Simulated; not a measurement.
AlCl2F···H2···NH3

```xyz
10

Al   -0.7700    0.5787   -1.3017
H    -1.2482   -1.0830    0.0006
Cl    0.9614   -0.0903   -2.2645
Cl   -2.6668    0.2133   -2.0956
H     0.8145    0.7479    1.3316
F    -0.6005    1.7349   -0.1168
H    -0.6002   -0.8646    0.3608
N     1.4265   -0.0496    1.4932
H     0.9240   -0.7805    1.9919
H     1.7594   -0.4069    0.6004
```

Computed with RKS B3LYP-D4/def2-SVP.

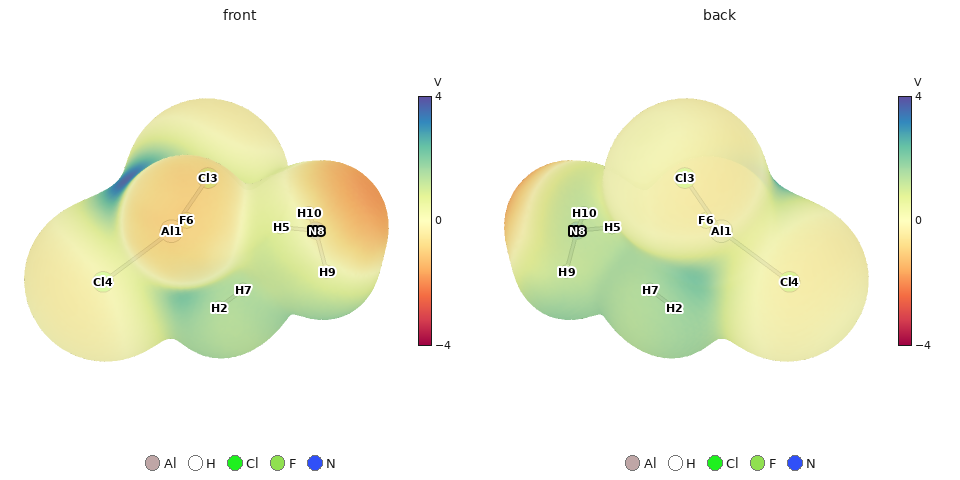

Figure 1. The electrostatic potential painted on the density surface at 0.002 e/bohr³, seen from the front and from behind; red is negative and blue positive.

Which sites attract a positive test charge, and which a negative one?

Answer. A positive charge is drawn to the negative regions and a negative charge to the positive ones. The most negative region (about −1.8 V) lies over N8, the most positive (about +3.3 V) over Al1. N8 is a likely acceptor of a hydrogen bond.

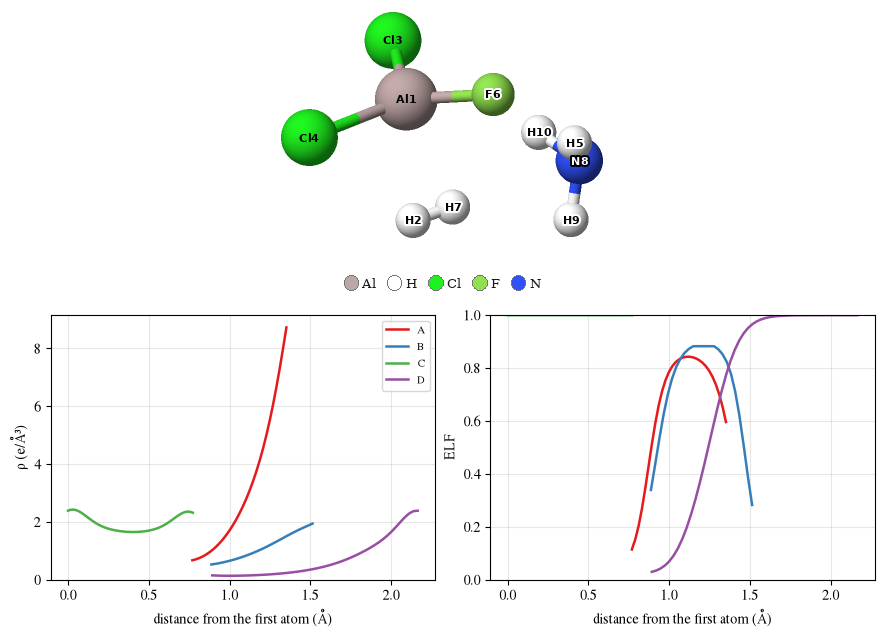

Figure 2. Total electron density and electron localisation function along straight lines between neighbouring atoms. The curves leave out the atomic cores. The structure is drawn too.

Which curve belongs to which contact (Al–Cl, Al–F, Al–H and H–H)? The first atom named is at distance zero.

Answer. Curve A: Al–F (1.66 Å): ρ is about 0.79 e/Å³ halfway; the ELF peaks at about 0.85 in the valence shell of F, 0.5 Å from its nucleus, and is about 0.25 at the midpoint. Curve B: Al–Cl (2.09 Å): ρ at the midpoint is about 0.72 e/Å³; the ELF peaks at about 0.90 in the valence shell of Cl, 0.9 Å from its nucleus, and is about 0.80 at the midpoint. Curve C: H–H (0.77 Å): ρ at the midpoint is about 1.6 e/Å³; the ELF peaks at about 1 between the atoms. Curve D: Al1···H2 (2.16 Å): the density falls to about 0.13 e/Å³ on the way; the ELF climbs to about 1 towards the hydrogen.

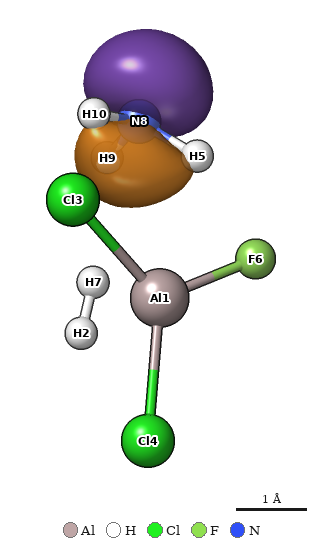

Figure 3. The HOMO at ±0.2 Å⁻³ᐟ² (orange and purple are the two phases), seen at an oblique angle.

What is the character of this orbital?

Answer. By Hirshfeld shares it lies mainly on N8 (about 80 %); largely a lone pair of N8. Its energy is −7.22 eV.

Cost: the B3LYP-D4/def2-SVP relaxation behind this (10 atoms in its input) took 55 s of wall time on 2 threads of Intel Xeon Platinum 8488C (Sapphire Rapids), with a peak memory of 0.26 GiB. Command: `dft run input.yaml --threads 2 --pin off --max-ram 3072MiB --backend cpu --events-out ev --progress --plain --runs-dir out`. The host was shared with other jobs. The program was a development build.
